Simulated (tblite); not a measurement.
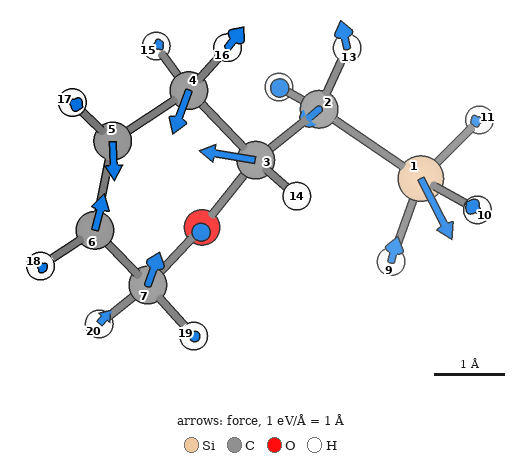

Starting geometry of C6H12OSi with the computed forces as blue arrows. The picture is a ball-and-stick view, seen at a tilt.

The calculation used tblite 0.8.0, GFN2-xTB geometry optimisation, gas phase. 

Question: Is this structure relaxed? If not, where do the atoms go?

Answer: It isn't relaxed: the largest force vector, on the Si atom, is 1.03 eV/Å. The final displacements have little in common with the starting forces (cosine between the two patterns 0.08). After 124 geometry steps the energy has fallen by 15.6 kJ/mol. The atom that moves furthest after the best rigid fit is an H atom (1.18 Å). Largest moves by element: H 1.18 Å, Si 0.49 Å, O 0.44 Å, C 0.42 Å. Near-neighbour distances that change, for instance: O–Si 3.346 → 2.652 Å, H–Si 1.487 → 1.457 Å, C–O 1.435 → 1.406 Å, C–C 1.555 → 1.531 Å. Bond angles that change, for instance: Si–C–C 115.1° → 106.9°, Si–C–H 106.8° → 112.8°, C–C–C 110.2° → 114.9°. Among other motions, torsion angles change about C–C by about 35°. The run took 0.79 s on 1 thread of Arm Neoverse V2, on a shared host.
